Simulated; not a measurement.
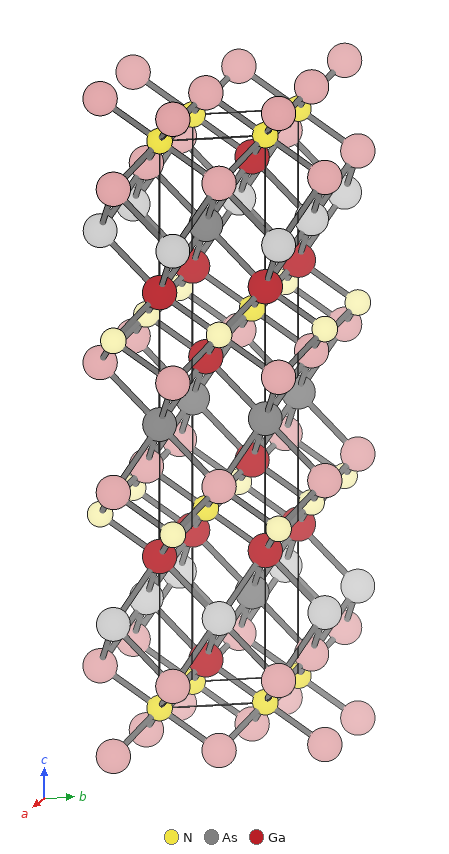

Drawn in the ball-and-stick manner and seen slightly off an axis. The parallelepiped is the conventional unit cell. Bonds that leave the box are completed with the atoms at their other ends, in fainter colours.

Ga2AsN, space group R-3m (No. 166), a = 3.293 Å, b = 3.293 Å, c = 17.863 Å, α = 90.00°, β = 90.00°, γ = 120.00°. It goes back to a structure type filled with these elements by a generator (whether the compound takes this form wasn't checked). Earlier steps of the study may have refined or changed the cell and positions. The program was used for an electronic-structure calculation on it.

This one geometry was computed with an electronic-structure code (DFT, plane waves, PAW) at three levels of theory: PBE, PBE with spin-orbit coupling and r2SCAN. It was relaxed beforehand with r2SCAN.

Question: Which level gives the highest pressure at this volume, and what does that say about its equilibrium volume?

Answer: Highest: PBE (4.2 GPa) and PBE with spin-orbit coupling (4.2 GPa), which points to the largest equilibrium volume. Lowest, with the smallest volume: r2SCAN (-0.1 GPa). Levels within 0.5 GPa of each other can't be told apart.

Question: How does the band gap change with the level of theory?

Answer: All levels give a metal.

Question: Collect the results in a table.

Answer:
| level | cutoff (eV) | k-mesh of the run's cell | gap (eV) | pressure (GPa) |
| --- | --- | --- | --- | --- |
| PBE | 420 | 10×10×10 | metal | 4.2 |
| PBE with spin-orbit coupling | 420 | 10×10×10 | metal | 4.2 |
| r2SCAN | 500 | 10×10×10 | metal | -0.1 |

Gaps are taken on the k-mesh, the band path or extra points of each run.

Run times: 3 timed runs behind this (inputs of 4 atoms) needed 18 to 82 s of wall time each, on 2 threads of Intel Xeon at 2.5 GHz (Skylake/Cascade Lake). Of these: PBE band structure, 18 s; r2SCAN single point, 38 s. Launch command: `dft run input.yaml --threads 2 --pin off --max-ram 2211MiB --backend cpu --events-out ev --progress --plain --runs-dir out`. Each time covers all that its run computed. The hosts were shared, so the times are rough. The program was a development build.
